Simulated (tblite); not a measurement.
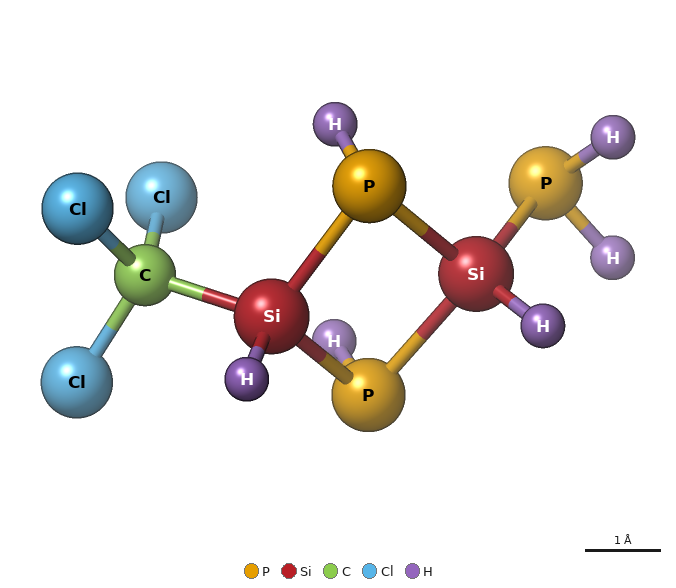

Depth is shown by fading: the farther an atom, the more it takes the colour of the background. The computed structure is the end point of a GFN2-xTB optimisation. A GFN2-xTB frequency run at this geometry shows a minimum. Masses are those of the most abundant isotopes; constants are for the rigid equilibrium geometry.

What kind of rotor is it, and what are its rotational constants in GHz?

Answer. An asymmetric top (Cs): A = 0.851, B = 0.303, C = 0.288 GHz. Ray's parameter κ is −0.95, close to the prolate limit.

Run time: the GFN2-xTB harmonic vibrations run behind this (15 atoms in its input) took 2.7 s (wall time) on one thread of Arm Neoverse N1, with a peak memory of 0.18 GiB. The host was shared, so the time is rough.
